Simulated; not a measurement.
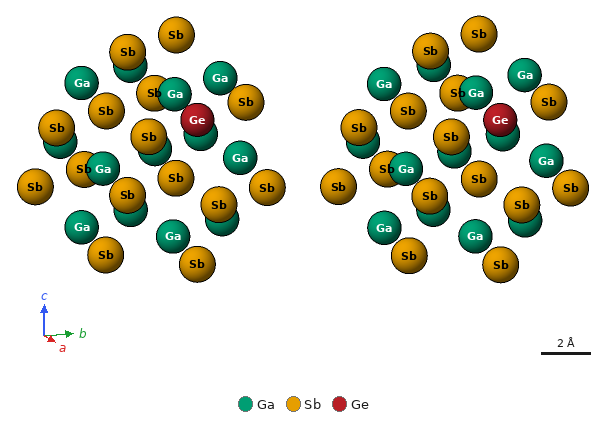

Two geometries of a defect cell of composition Ga32Sb31Ge (cell charge +1), drawn at one scale. One is the start of a relaxation, the other its converged end. A spheres-only model of the atoms within 5.8 Å of the atom that moves most (axes of the cell of the calculation (origin shifted)), seen slightly off an axis.

Theory: DFT, PBEsol, PAW, plane waves. Settings: plane-wave cutoff 420 eV; k-point mesh 1 × 1 × 1; mesh shifted by (0.25, 0.25, 0.25); collinear spin; atoms relaxed in a fixed cell; force threshold 0.03 eV/Å; at most 80 steps.

Which one is relaxed?

Answer. The left one is the relaxed one. A Ga atom moves most: 0.19 Å along [1 1 1]. By element the largest moves are Ga 0.19 Å, Sb 0.09 Å, Ge 0.02 Å. The lattice vectors keep their values. Near-neighbour distances that change, for instance: Ga–Ge 2.652 → 2.453 Å, Ga–Ge 2.659 → 2.471 Å, Ga–Ge 2.632 → 2.464 Å, Ga–Sb 2.693 → 2.640 Å. Among the angles between lasting bonds that change: Ga–Sb–Ga 109.2° → 113.9°, Sb–Ga–Ge 109.5° → 113.2°, Sb–Ga–Sb 109.3° → 105.7°. After 4 geometry steps the energy has fallen by 0.649 eV per cell of the calculation. Largest force component: 0.84 eV/Å at the start, 0.0025 eV/Å at the end. The run took 9 s on 1 × NVIDIA GB200 with 8 threads of Arm Neoverse-V2, peak memory 2.4 GiB.

Limits of the set-up: the cell is charged, on a uniform background, and energies carry no finite-size correction.
